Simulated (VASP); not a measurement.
# Neighbours in Si₃Ge₅, shell by shell

Si₃Ge₅, cubic, space group P4̄3m (No. 215); a = 5.528 Å. Cell and atoms were relaxed with LDA in VASP.

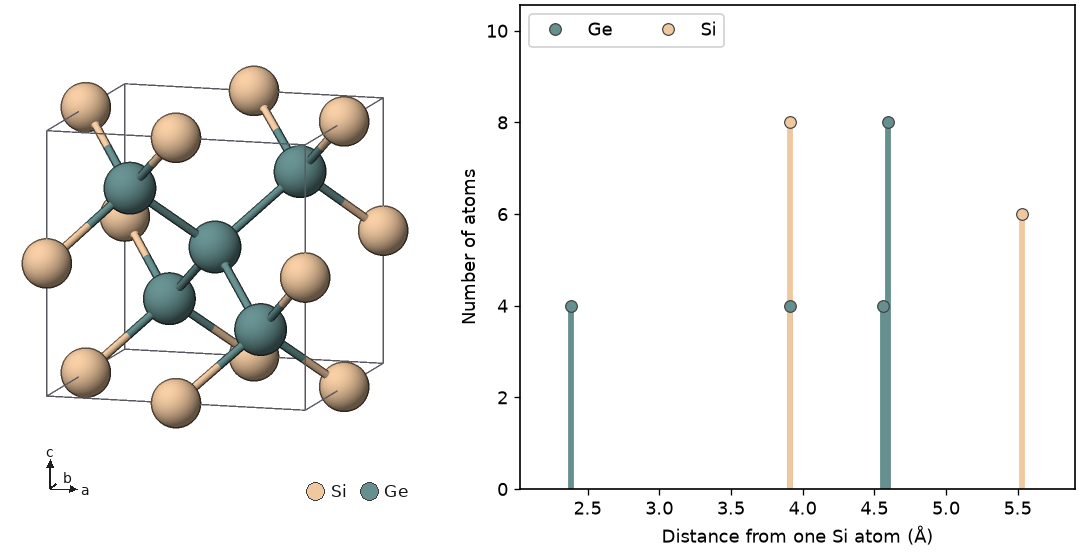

Counting outward from one Si, the atoms come in shells: 4 Ge at 2.38 Å, 4 Ge at 3.91 Å, 8 Si at 3.91 Å and 4 Ge at 4.56 Å. A pair distribution function has its peaks at these distances, each broadened by the atoms' motion. The nearest other Si atoms lie 3.91 Å away, 1.64 times as far as the first shell.

| distance (Å) | element | atoms |
| --- | --- | --- |
| 2.384 | Ge | 4 |
| 3.909 | Ge | 4 |
| 3.909 | Si | 8 |
| 4.559 | Ge | 4 |
| 4.598 | Ge | 8 |
| 5.528 | Si | 6 |

The structure was constructed for the calculation and doesn't come from an experiment.

Measured cost: 95 s on 16 MPI ranks of AMD EPYC 7R43 (Zen 3), shared host (VASP, cell relaxation, LDA, Si3Ge5, 8 atoms, k-mesh 4×4×4, cutoff 500 eV).
